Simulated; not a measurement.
# Relaxing 40B₂O₃–36SiO₂–24BaO (mol %) glass with density-functional theory

A 40B₂O₃–36SiO₂–24BaO (mol %) glass at 3.35 g/cm³. 89 atoms were held at 2800 K for 0.75 ps with the machine-learned potential MACE-MP-0b2 and cooled to 300 K within 5 ps, a quench that leaves the atoms little time to order. After that the atoms were relaxed with LDA in the fixed cell. The density is an input, not a result. The plots compare the cell that the potential left with the relaxed one, as smoothed shares.

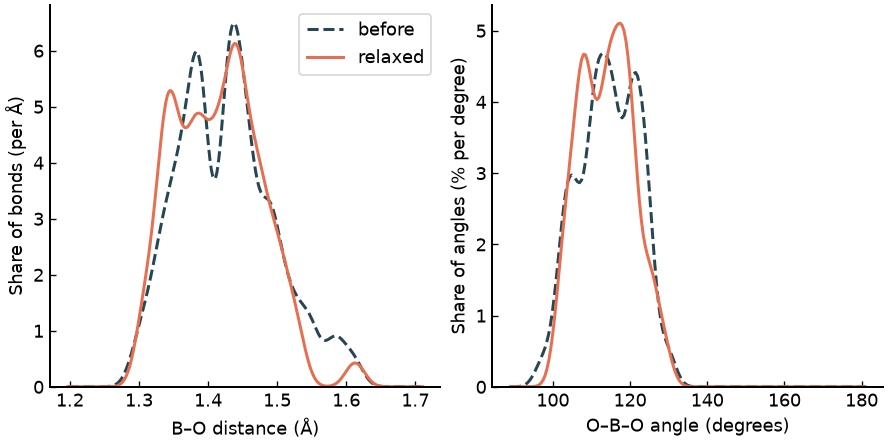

The mean B–O bond goes from 1.427 to 1.415 Å, and its spread from 0.070 to 0.063 Å. The O–B–O angles average 114.4° before and 113.9° after, with standard deviations of 7.5° and 6.8°. The relaxation frees 52 meV per atom; the start was a snapshot at 300 K, so about 39 meV of it is heat, and part of the first spread is thermal motion. One of the 20 B atoms ends with another number of O neighbours.

Unless a measurement is named, the values are calculated.

Measured cost of the runs behind these results (LDA, Ba6Si9B20O54, 89 atoms, k-mesh 1×1×1, cutoff 420 eV), all on 4 threads of Arm Neoverse V1, shared host:

| run | wall time |
| --- | --- |
| SCF and DOS | 17 s |
| relaxation of atoms | 4.4 min |
